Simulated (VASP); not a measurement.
## Germanene 3 layers, AB in VASP

Wanted: how germanene 3 layers, AB relaxes, and what it costs to take an electron out.

Program: VASP 6.6.1. Level of theory: PBE; plane waves and PAW (Ge). Results are calculated unless marked as measured.

**1. Starting point**

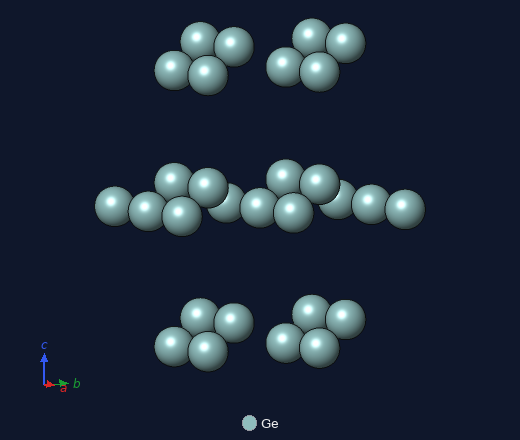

Start, viewed from the side, with the c axis up; germanium teal. 2×2×1 cells are drawn. Some periodic images of atoms are drawn too.

The cell holds 6 atoms: 6 Ge. Its edges and angles: a = 4.060 Å, b = 4.060 Å, c = 26.070 Å, α = 90.0°, β = 90.0°, γ = 120.0°. Vacuum lies along c.

Coordinates:

```xyz
6
Lattice="4.0600 0.0000 0.0000 -2.0300 3.5161 0.0000 0.0000 0.0000 26.0700" Properties=species:S:1:pos:R:3
Ge    2.0300    1.1720    9.0000
Ge    0.0000    2.3440    9.6900
Ge    0.0000    0.0000   12.6900
Ge    2.0300    1.1720   13.3800
Ge    2.0300    1.1720   16.3800
Ge    0.0000    2.3440   17.0700
```

**2. Relaxing the slab**

The sheet's cell relaxes in its plane with the atoms, while the vacuum is kept.

Contents of INCAR:

```
SYSTEM = Ge
PREC = Normal
ENCUT = 400
EDIFF = 1E-05
NELM = 120
ISMEAR = -1
SIGMA = 0.05
LREAL = .FALSE.
ALGO = Fast
GGA = PE
NBANDS = 18
LORBIT = 11
LWAVE = .FALSE.
LCHARG = .FALSE.
KPAR = 2
LASPH = .TRUE.
IBRION = 2
NSW = 40
ISIF = 3
EDIFFG = -0.02
POTIM = 0.4
IDIPOL = 3
LDIPOL = .TRUE.
DIPOL = 0.5 0.5 0.5
LATTICE_CONSTRAINTS = .TRUE. .TRUE. .FALSE.
```

Contents of POSCAR:

```
Ge
1.0
    4.0600000000      0.0000000000      0.0000000000
   -2.0300000000      3.5160631394      0.0000000000
    0.0000000000      0.0000000000     26.0700000000
Ge
6
Direct
    0.6666666667      0.3333333333      0.3452243959
    0.3333333333      0.6666666667      0.3716915995
    0.0000000000      0.0000000000      0.4867663982
    0.6666666667      0.3333333333      0.5132336018
    0.6666666667      0.3333333333      0.6283084005
    0.3333333333      0.6666666667      0.6547756041
```

Contents of KPOINTS:

```
Automatic mesh
0
Gamma
12 12 1
0 0 0
```

Potentials, in the order of the species: Ge (PBE family, release 64).

Command:

```console
$ mpirun -np 2 vasp_std
```

Output:

```text
[banner, memory and clock lines left out]
running    2 mpi-ranks, on    1 nodes
 distrk:  each k-point on    1 cores,    2 groups
 distr:  one band on    1 cores,    1 groups

 POSCAR found type information on POSCAR Ge
 POSCAR found :  1 types and       6 ions
 LDA part: xc-table for (Slater+PW92), standard interpolation
 POSCAR, INCAR and KPOINTS ok, starting setup
 FFT: planning ... GRIDC
 FFT: planning ... GRID_SOFT
 FFT: planning ... GRID
 WAVECAR not read
 entering main loop
       N       E                     dE             d eps       ncg     rms          rms(c)
DAV:   1     0.116863250432E+03    0.11686E+03   -0.65565E+03   684   0.767E+02
DAV:   2    -0.126786175353E+02   -0.12954E+03   -0.12780E+03  1024   0.140E+02
DAV:   3    -0.245515835480E+02   -0.11873E+02   -0.11796E+02   862   0.491E+01
DAV:   4    -0.248257503506E+02   -0.27417E+00   -0.27351E+00   902   0.864E+00
DAV:   5    -0.248320727459E+02   -0.63224E-02   -0.63213E-02   954   0.124E+00    0.458E+00
RMM:   6    -0.246487504352E+02    0.18332E+00   -0.13036E-01   684   0.149E+00    0.279E+00
RMM:   7    -0.249351005913E+02   -0.28635E+00   -0.45230E-01   706   0.237E+00    0.165E+00
RMM:   8    -0.245306851805E+02    0.40442E+00   -0.18094E-01   692   0.138E+00    0.231E-01
RMM:   9    -0.245308609681E+02   -0.17579E-03   -0.16043E-02   717   0.581E-01    0.147E-01
RMM:  10    -0.245304973135E+02    0.36365E-03   -0.60852E-03   701   0.317E-01    0.554E-02
RMM:  11    -0.245302600101E+02    0.23730E-03   -0.11114E-03   717   0.150E-01    0.305E-02
RMM:  12    -0.245301872935E+02    0.72717E-04   -0.69474E-04   685   0.105E-01    0.223E-02
RMM:  13    -0.245303133630E+02   -0.12607E-03   -0.21932E-04   701   0.533E-02    0.139E-02
RMM:  14    -0.245306152289E+02   -0.30187E-03   -0.10944E-04   627   0.408E-02    0.666E-03
RMM:  15    -0.245307754081E+02   -0.16018E-03   -0.35746E-05   509   0.227E-02    0.438E-03
RMM:  16    -0.245308972975E+02   -0.12189E-03   -0.19092E-05   488   0.165E-02    0.210E-03
RMM:  17    -0.245309137431E+02   -0.16446E-04   -0.33428E-06   375   0.670E-03    0.135E-03
RMM:  18    -0.245309349078E+02   -0.21165E-04   -0.57367E-06   359   0.684E-03    0.899E-04
RMM:  19    -0.245309459001E+02   -0.10992E-04   -0.51558E-07   251   0.399E-03    0.442E-04
RMM:  20    -0.245309564728E+02   -0.10573E-04   -0.57593E-07   239   0.405E-03    0.402E-04
RMM:  21    -0.245309633709E+02   -0.68981E-05   -0.55048E-07   232   0.390E-03
   1 F= -.24530963E+02 E0= -.24527166E+02  d E =-.245310E+02
 curvature:   0.00 expect dE= 0.000E+00 dE for cont linesearch  0.000E+00
 trial: gam= 0.00000 g(F)=  0.459E-01 g(S)=  0.442E-02 ort = 0.000E+00 (trialstep = 0.100E+01)
 search vector abs. value=  0.503E-01
 bond charge predicted
       N       E                     dE             d eps       ncg     rms          rms(c)
DAV:   1    -0.245704697818E+02   -0.39513E-01   -0.52321E-01   738   0.349E+00    0.223E-01
RMM:   2    -0.245727694357E+02   -0.22997E-02   -0.28011E-02   684   0.805E-01    0.139E-01
RMM:   3    -0.245737288574E+02   -0.95942E-03   -0.47252E-03   694   0.331E-01    0.145E-01
RMM:   4    -0.245722649566E+02    0.14639E-02   -0.11703E-03   711   0.156E-01    0.474E-02
RMM:   5    -0.245722124503E+02    0.52506E-04   -0.30211E-04   713   0.842E-02    0.103E-02
RMM:   6    -0.245722145818E+02   -0.21316E-05   -0.47049E-05   574   0.344E-02
   2 F= -.24572215E+02 E0= -.24568064E+02  d E =-.412512E-01
[... from here on, the cycles between the ionic steps are left out ...]
   3 F= -.24599458E+02 E0= -.24594075E+02  d E =-.684945E-01
   4 F= -.24627302E+02 E0= -.24620544E+02  d E =-.278446E-01
   5 F= -.24638501E+02 E0= -.24629989E+02  d E =-.390428E-01
   6 F= -.24643181E+02 E0= -.24634724E+02  d E =-.468075E-02
   7 F= -.24654241E+02 E0= -.24646014E+02  d E =-.157402E-01
   8 F= -.24661624E+02 E0= -.24654020E+02  d E =-.231233E-01
   9 F= -.24665296E+02 E0= -.24658403E+02  d E =-.367189E-02
  10 F= -.24665323E+02 E0= -.24658406E+02  d E =-.369920E-02
  11 F= -.24666197E+02 E0= -.24659826E+02  d E =-.873460E-03
  12 F= -.24667129E+02 E0= -.24660531E+02  d E =-.180557E-02
  13 F= -.24668265E+02 E0= -.24661630E+02  d E =-.113665E-02
  14 F= -.24670281E+02 E0= -.24663510E+02  d E =-.315199E-02
  15 F= -.24670513E+02 E0= -.24663669E+02  d E =-.338422E-02
  16 F= -.24670948E+02 E0= -.24664065E+02  d E =-.435055E-03
  17 F= -.24672097E+02 E0= -.24665122E+02  d E =-.158424E-02
  18 F= -.24673679E+02 E0= -.24666506E+02  d E =-.316604E-02
  19 F= -.24673874E+02 E0= -.24666295E+02  d E =-.336096E-02
  20 F= -.24674286E+02 E0= -.24666883E+02  d E =-.377315E-02
  21 F= -.24675599E+02 E0= -.24668026E+02  d E =-.131254E-02
  22 F= -.24678711E+02 E0= -.24670614E+02  d E =-.442540E-02
  23 F= -.24681331E+02 E0= -.24672245E+02  d E =-.704538E-02
  24 F= -.24683060E+02 E0= -.24673833E+02  d E =-.172893E-02
  25 F= -.24684987E+02 E0= -.24675416E+02  d E =-.365511E-02
  26 F= -.24685937E+02 E0= -.24676292E+02  d E =-.950008E-03
  27 F= -.24687523E+02 E0= -.24677598E+02  d E =-.253594E-02
  28 F= -.24687647E+02 E0= -.24677633E+02  d E =-.266073E-02
  29 F= -.24688280E+02 E0= -.24678242E+02  d E =-.632804E-03
  30 F= -.24689430E+02 E0= -.24679414E+02  d E =-.178298E-02
  31 F= -.24688216E+02 E0= -.24678473E+02  d E =-.568695E-03
  32 F= -.24689574E+02 E0= -.24679599E+02  d E =-.192643E-02
  33 F= -.24690110E+02 E0= -.24680236E+02  d E =-.536020E-03
  34 F= -.24690334E+02 E0= -.24680592E+02  d E =-.760255E-03
  35 F= -.24690328E+02 E0= -.24680581E+02  d E =-.754238E-03
  36 F= -.24690421E+02 E0= -.24680679E+02  d E =-.934505E-04
 ZBRENT: can't locate minimum, use default step
 trial-energy change:   -0.000093  1 .order   -0.000090   -0.000099   -0.000081
 step:   3.3832(harm=  4.7223)  dis= 0.00414  next Energy=   -24.690604 (dE=-0.276E-03)
 bond charge predicted
       N       E                     dE             d eps       ncg     rms          rms(c)
DAV:   1    -0.246905781354E+02   -0.16220E-03   -0.83901E-03   684   0.444E-01    0.212E-02
RMM:   2    -0.246906286330E+02   -0.50498E-04   -0.52761E-04   681   0.114E-01    0.867E-03
RMM:   3    -0.246906413241E+02   -0.12691E-04   -0.69720E-05   544   0.448E-02    0.822E-03
RMM:   4    -0.246906387536E+02    0.25704E-05   -0.14492E-05   429   0.191E-02
  37 F= -.24690639E+02 E0= -.24680904E+02  d E =-.310782E-03
 curvature:  -2.29 expect dE=-0.971E-04 dE for cont linesearch -0.703E-04
 trial: gam=-0.17065 g(F)=  0.336E-04 g(S)=  0.881E-05 ort = 0.629E-04 (trialstep = 0.135E+01)
 search vector abs. value=  0.247E-04
 reached required accuracy - stopping structural energy minimisation
```

The job ended after 3.9 min (2 MPI ranks of Intel Xeon 6975P-C (Granite Rapids), shared host; peak memory 0.52 GiB).

Lines that name or quote the potential files are left out of all logs, and their timing lines are given in words.

OUTCAR, selected parts (step 2):

```text
ion  position               nearest neighbor table
   1  0.667  0.333  0.345-   2 2.44   2 2.44   2 2.44
   2  0.333  0.667  0.372-   1 2.44   1 2.44   1 2.44
   3  0.000  0.000  0.487-   4 2.44   4 2.44   4 2.44
   4  0.667  0.333  0.513-   3 2.44   3 2.44   3 2.44
   5  0.667  0.333  0.628-   6 2.44   6 2.44   6 2.44
   6  0.333  0.667  0.655-   5 2.44   5 2.44   5 2.44

  LATTYP: Found a hexagonal cell.
 ALAT       =     4.0600000000
 C/A-ratio  =     6.4211822660

 Subroutine GETGRP returns: Found  6 space group operations
 (whereof  6 operations were pure point group operations)

The static configuration has the point symmetry C_3v.

 Found     19 irreducible k-points:

   k-points           NKPTS =     19   k-points in BZ     NKDIM =     19   number of bands    NBANDS=     18

   dimension x,y,z NGX =    20 NGY =   20 NGZ =  128
   dimension x,y,z NGXF=    40 NGYF=   40 NGZF=  256

   ENCUT  =  400.0 eV  29.40 Ry    5.42 a.u.   6.62  6.62 42.51*2*pi/ulx,y,z

   NELECT =      24.0000    total number of electrons

 k-points in reciprocal lattice and weights: Automatic mesh
   0.00000000  0.00000000  0.00000000       0.007
   0.08333333  0.00000000  0.00000000       0.042
   0.16666667  0.00000000  0.00000000       0.042
   0.25000000  0.00000000  0.00000000       0.042
   0.33333333  0.00000000  0.00000000       0.042
   0.41666667  0.00000000  0.00000000       0.042
   0.50000000  0.00000000  0.00000000       0.021
   0.08333333  0.08333333  0.00000000       0.042
   0.16666667  0.08333333  0.00000000       0.083
[...]
0.33333333  0.25000000  0.00000000       0.083
   0.33333333  0.33333333  0.00000000       0.014

 dipolmoment           0.000000      0.000000      0.003879 electrons x Angstroem

 average (electrostatic) potential at core
       1 -38.1424       2 -38.1002       3 -38.1044       4 -38.0551       5 -38.0413
       6 -38.0456

 E-fermi :  -1.6657

 k-point     1 :       0.0000    0.0000    0.0000
  band No.  band energies     occupation
    ...
      6      -3.5793      2.00000
      7      -2.1738      1.99992
      8      -2.1738      1.99992
      9      -1.9744      1.99584
     10      -1.9744      1.99584
     11      -1.6068      0.47054
     12      -1.6068      0.47053
     13      -1.1744      0.00011
     14      -0.8781      0.00000
     15      -0.3599      0.00000
    ...

 k-point     2 :       0.0833    0.0000    0.0000
  band No.  band energies     occupation
    ...
      8      -2.7709      2.00000
      9      -2.3754      2.00000
     10      -2.1278      1.99981
     11      -1.9997      1.99749
     12      -1.7095      1.41171
     13      -0.3418      0.00000
     14      -0.1458      0.00000
     15      -0.0438      0.00000
     16       0.2627      0.00000
     17       1.2055      0.00000
    ...

 k-point     3 :       0.1667    0.0000    0.0000
  band No.  band energies     occupation
    ...
      8      -3.5905      2.00000
      9      -2.7931      2.00000
     10      -2.4853      2.00000
     11      -2.1379      1.99984
     12      -1.9973      1.99737
     13      -0.5188      0.00000
     14       0.1023      0.00000
     15       0.5060      0.00000
     16       0.6573      0.00000
     17       1.6525      0.00000
    ...

  Total        0.0261699      0.0261699     -0.1263577     -0.0000000      0.0000000      0.0000000
  in kB        0.1128741      0.1128741     -0.5449956     -0.0000000      0.0000000      0.0000000
  external PRESSURE =      -0.1064158 kB  Pullay stress =       0.0000000 kB

  energy-cutoff  :      400.00
  volume of cell :      371.47
      direct lattice vectors                 reciprocal lattice vectors
     4.056240850 -0.000000000  0.000000000     0.246533684  0.142336289  0.000000000
    -2.028120425  3.512807620  0.000000000     0.000000000  0.284672578  0.000000000
     0.000000000  0.000000000 26.070000000     0.000000000  0.000000000  0.038358266

 POSITION                                       TOTAL-FORCE (eV/Angst)
 -----------------------------------------------------------------------------------
      2.02812      1.17094      9.24888         0.000000      0.000000     -0.003395
     -0.00000      2.34187     10.03056         0.000000     -0.000000      0.007566
     -0.00000      0.00000     12.57287        -0.000000      0.000000      0.014457
      2.02812      1.17094     13.45096         0.000000      0.000000      0.011152
      2.02812      1.17094     16.05108        -0.000000      0.000000     -0.011273
     -0.00000      2.34187     16.85565         0.000000     -0.000000     -0.018506
 -----------------------------------------------------------------------------------
    total drift:                                0.000000     -0.000000      0.000704

  FREE ENERGIE OF THE ION-ELECTRON SYSTEM (eV)
  ---------------------------------------------------
  free  energy   TOTEN  =       -24.6906387536 eV

  energy  without entropy=      -24.6711694085  energy(sigma->0) =      -24.68090408

 reached required accuracy - stopping structural energy minimisation

 vacuum level on the upper side and lower side of the slab         2.877         2.768

 total charge
# of ion       s       p       d       tot
------------------------------------------
    1        1.197   1.081   0.043   2.322
    2        1.184   1.099   0.048   2.330
    3        1.193   1.064   0.045   2.302
    4        1.171   1.130   0.053   2.354
    5        1.159   1.162   0.055   2.376
    6        1.195   1.088   0.041   2.324
--------------------------------------------------
tot          7.099   6.623   0.285  14.008

[... 3 further parts left out ...]
```

CONTCAR:

```
Ge
   1.00000000000000
     4.0562408502544915   -0.0000000000000003    0.0000000000000000
    -2.0281204251272458    3.5128076202235321    0.0000000000000000
     0.0000000000000000    0.0000000000000000   26.0700000000000003
  Ge
     6
Direct
     0.6666666667000030    0.3333333332999970    0.3547709547337370
     0.3333333332999970    0.6666666667000030    0.3847550089100936
     0.0000000000000000    0.0000000000000000    0.4822735092510056
     0.6666666667000030    0.3333333332999970    0.5159553381894533
     0.6666666667000030    0.3333333332999970    0.6156915008535901
     0.3333333332999970    0.6666666667000030    0.6465536880621200
```

The data set Ge keeps the semicore shell frozen, which is cheaper and a little less accurate. The run keeps the 6 symmetry operations of its start, so it cannot find a distortion of lower symmetry.

Relaxation path (22 of 37):

```csv
step,energy less that of the first step (eV),largest force (eV/Å),pressure (GPa),volume (Å³)
1,0.0000,0.7663,0.08,372.15
3,-0.0685,0.2674,-0.69,379.96
4,-0.0963,0.2218,-0.48,374.91
6,-0.1122,0.2146,-0.18,369.00
8,-0.1307,0.1864,-0.02,370.10
10,-0.1344,0.1133,-0.16,373.61
11,-0.1352,0.1107,0.07,371.50
13,-0.1373,0.0719,-0.05,372.73
15,-0.1395,0.1208,-0.16,374.25
16,-0.1400,0.1211,-0.16,374.06
18,-0.1427,0.1373,-0.07,372.34
20,-0.1433,0.1498,0.00,371.08
22,-0.1477,0.0958,-0.06,371.20
23,-0.1504,0.1134,-0.16,371.37
25,-0.1540,0.0565,0.07,368.01
27,-0.1566,0.0681,0.01,369.13
28,-0.1567,0.0848,0.00,369.43
30,-0.1585,0.0543,-0.08,371.37
32,-0.1586,0.0540,-0.11,372.10
34,-0.1594,0.0291,-0.03,371.49
35,-0.1594,0.0300,-0.03,371.47
37,-0.1597,0.0185,-0.01,371.47
```

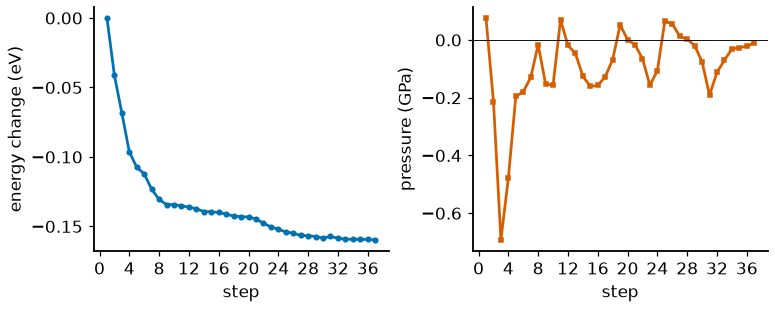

Energy and pressure along the relaxation.

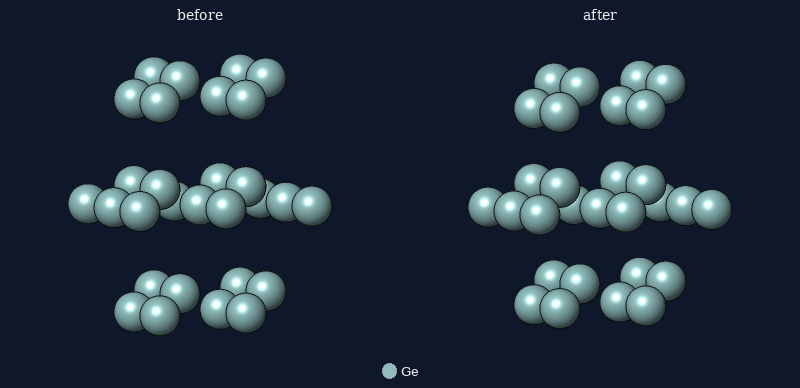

The structure before and after the relaxation, drawn at the same scale.

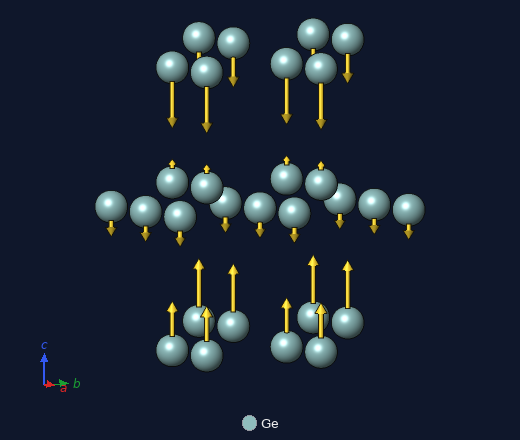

Displacements in the relaxation, exaggerated, measured against the changing cell; the longest in the cell stands for 0.34 Å. 2×2×1 cells are drawn. Some periodic images of atoms are drawn too.

```csv
cell as run,before,after,change
a (Å),4.060,4.056,-0.1 %
b (Å),4.060,4.056,-0.1 %
```

The atoms that moved most (Å, along periodic axes as changes of fractional coordinates times the final cell, across vacuum about the mean position):

```csv
atom,dx,dy,dz,length
Ge2,0.000,0.000,0.341,0.341
Ge5,0.000,0.000,-0.329,0.329
Ge1,0.000,0.000,0.249,0.249
Ge6,0.000,0.000,-0.214,0.214
Ge3,0.000,0.000,-0.117,0.117
Ge4,0.000,0.000,0.071,0.071
```

Final coordinates:

```
Ge
1.0
     4.05624    0.00000    0.00000
    -2.02812    3.51281    0.00000
     0.00000    0.00000   26.07000
Ge
6
Direct
  0.66667 0.33333 0.35477
  0.33333 0.66667 0.38476
  0.00000 0.00000 0.48227
  0.66667 0.33333 0.51596
  0.66667 0.33333 0.61569
  0.33333 0.66667 0.64655
```

Numbers from this step:

```
electronic cycles       : 208
electrons               : 24
free energy (TOTEN)     : -24.69 eV
energy at zero smearing : -24.68 eV
Fermi energy            : -1.666 eV
metallic                : yes
dipole moment           : 0, 0, 0.003879 e·Å
```

The run ended after 37 ionic steps, 0.160 eV below its first step, once forces and stress met EDIFFG = -0.02.

(Part 1 of 3 ends here.)

[Lines on the potential files, build, host, timing and source positions are cut from VASP's logs without a mark.]

[Logs are printed without paths, hosts, clocks, repeated set-up lines and the standing remarks that a program may print on its own settings, such as how far it seeks lower states.]

[Hosts, paths, dates, database ids (printed as entryN), source tags and the programs' standing remarks are cut or masked in the printed files.]

[Runs that stopped without an error message from VASP are left out.]

[In band tables of VASP the shares of atoms and orbitals are scaled to a sum of 1 inside the atoms' spheres.]
